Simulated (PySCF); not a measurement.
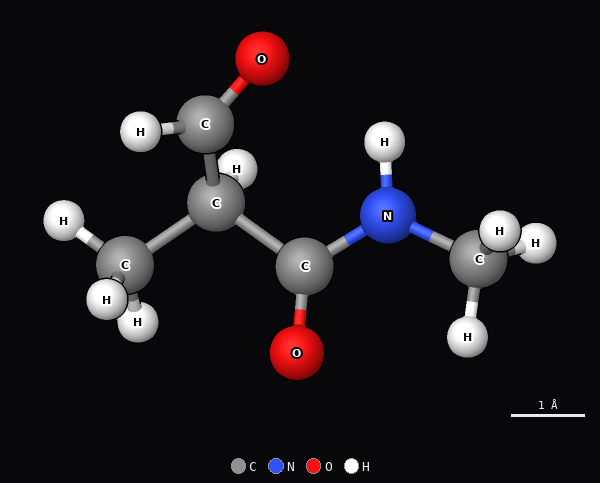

The structure (ball-and-stick view, seen at a tilt). Bond lengths as drawn: C–C 1.50 to 1.56 Å, C–H 1.09 to 1.10 Å, C–N 1.34 to 1.44 Å, C–O 1.20 to 1.21 Å and H–N 1.01 Å.

**C5H9NO2: NMR shielding calculation**

C5H9NO2, computed with GIAO PBE0/pcSseg-1 NMR shielding, non-relativistic, gas phase (PySCF 2.14.0).

The geometry comes from this level: GFN2-xTB. It belongs to a series of runs on one base structure; here: PBE0/pcSseg-1; conv 1e-11. Figures and captions count atoms from 1; the log counts them from 0 in places.

**The input**
```
{"job": {"kind": "nmr", "xc": "PBE0", "basis": "pcSseg-1", "pop": true, "scf": {"conv": 1e-11}}, "charge": 0, "multiplicity": 1}
C      2.611808     0.657376    -0.212598
N      1.176825     0.569711    -0.343444
C      0.461684    -0.409163     0.233121
O      0.924461    -1.348690     0.834696
C     -1.069381    -0.246614     0.011012
C     -1.827300    -1.427859     0.597565
C     -1.466046     1.064331     0.613863
O     -1.136324     2.139147     0.180434
H      3.070542     0.769123    -1.195673
H      2.896343     1.504861     0.414196
H      2.960834    -0.264639     0.249102
H      0.688991     1.382593    -0.696296
H     -1.205444    -0.191374    -1.074457
H     -1.654140    -1.489091     1.668917
H     -1.473937    -2.352881     0.150698
H     -2.894063    -1.328368     0.411691
H     -2.071851     0.983569     1.533821
```

The first line tells a small driver script what to run in PySCF; the rest is the geometry in Å.

Run on 1 CPU thread, shared host.

Command:
```bash
OMP_NUM_THREADS=1 python <driver script> task.json out
```

**The program's output**
```
final grid: 137800 points
cycle   1  E = -400.4261984261  dE =  1.299e+00  |g| = 1.095e+00  |ddm| = 3.594e+00
cycle   2  E = -399.5827034036  dE =  8.435e-01  |g| = 2.349e+00  |ddm| = 3.065e+00
cycle   3  E = -400.6510708684  dE = -1.068e+00  |g| = 1.996e-01  |ddm| = 2.393e+00
cycle   4  E = -400.6580840410  dE = -7.013e-03  |g| = 1.076e-01  |ddm| = 2.299e-01
cycle   5  E = -400.6600225780  dE = -1.939e-03  |g| = 4.660e-02  |ddm| = 9.374e-02
cycle   6  E = -400.6604452344  dE = -4.227e-04  |g| = 8.623e-03  |ddm| = 3.974e-02
cycle   7  E = -400.6604581288  dE = -1.289e-05  |g| = 3.127e-03  |ddm| = 7.524e-03
cycle   8  E = -400.6604599647  dE = -1.836e-06  |g| = 7.567e-04  |ddm| = 2.714e-03
cycle   9  E = -400.6604600724  dE = -1.077e-07  |g| = 3.055e-04  |ddm| = 1.041e-03
cycle  10  E = -400.6604600927  dE = -2.038e-08  |g| = 4.078e-05  |ddm| = 2.698e-04
cycle  11  E = -400.6604600932  dE = -4.115e-10  |g| = 9.900e-06  |ddm| = 6.506e-05
cycle  12  E = -400.6604600932  dE = -2.080e-11  |g| = 4.005e-06  |ddm| = 1.257e-05
cycle  13  E = -400.6604600932  dE = -1.933e-12  |g| = 8.976e-07  |ddm| = 4.418e-06
converged SCF energy = -400.6604600932

GIAO shielding tensors (ppm)
atom      isotropic    diamagn.    paramagn.     s11        s22        s33       span
  0 C      159.596     243.254     -83.658    131.856    159.553    187.380     55.524
  1 N      148.024     331.582    -183.558     54.915    180.109    209.049    154.133
  2 C       21.013     249.672    -228.659    -65.448     43.092     85.397    150.845
  3 O      -57.268     401.792    -459.060   -381.976   -158.906    369.077    751.052
  4 C      131.421     255.376    -123.955    110.225    138.906    145.131     34.907
  5 C      174.871     245.247     -70.376    169.783    172.390    182.440     12.657
  6 C      -27.379     249.706    -277.086   -117.796    -46.748     82.407    200.203
  7 O     -354.165     402.374    -756.539   -975.246   -436.884    349.636   1324.881
  8 H       29.157      27.762       1.394     23.937     27.269     36.264     12.327
  9 H       29.266      28.017       1.249     23.813     27.478     36.508     12.695
 10 H       27.550      28.912      -1.361     22.920     27.943     31.788      8.868
 11 H       25.536      37.157     -11.621     17.055     28.466     31.086     14.031
 12 H       28.789      33.589      -4.801     24.375     30.376     31.615      7.241
 13 H       29.993      30.075      -0.082     25.767     28.348     35.863     10.096
 14 H       30.047      29.471       0.577     25.821     28.435     35.886     10.065
 15 H       30.568      28.635       1.933     26.343     27.904     37.455     11.112
 16 H       21.911      29.290      -7.379     19.336     20.790     25.608      6.272
```

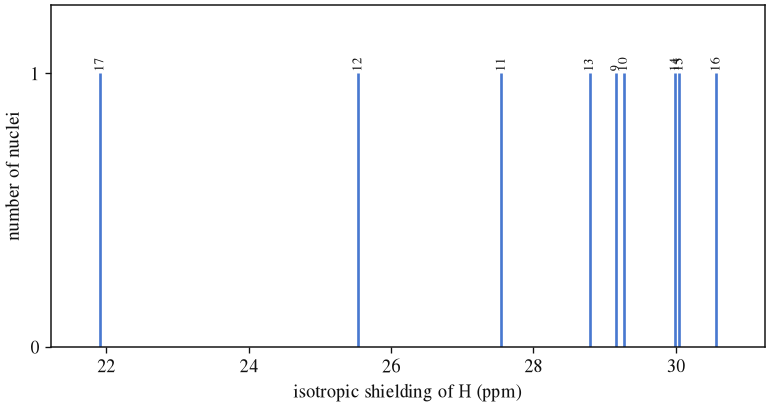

Isotropic shieldings of the hydrogen nuclei in this fixed geometry, labelled by atom number; shielding grows to the right, so chemical shift grows to the left. The least shielded is H17 (21.9 ppm), the most shielded H16 (30.6 ppm).

**Results in brief**

| quantity | value |
| --- | --- |
| outcome | converged |
| total energy | −400.660460 hartree |
| HOMO | −7.47 eV |
| LUMO | −1.31 eV |
| dipole moment | 1.39 D |
| isotropic shielding, C | −27.4 to 174.9 ppm |
| isotropic shielding, N | 148.0 ppm |
| isotropic shielding, O | −354.2 to −57.3 ppm |
| isotropic shielding, H | 21.9 to 30.6 ppm |
| wall time | 27 s |
| peak memory | 0.83 GiB |

**Notes**

Settings chosen away from the usual ones: PBE0/pcSseg-1; conv 1e-11.

Hardware: one thread of Arm Neoverse V1. The machine was shared with other jobs.
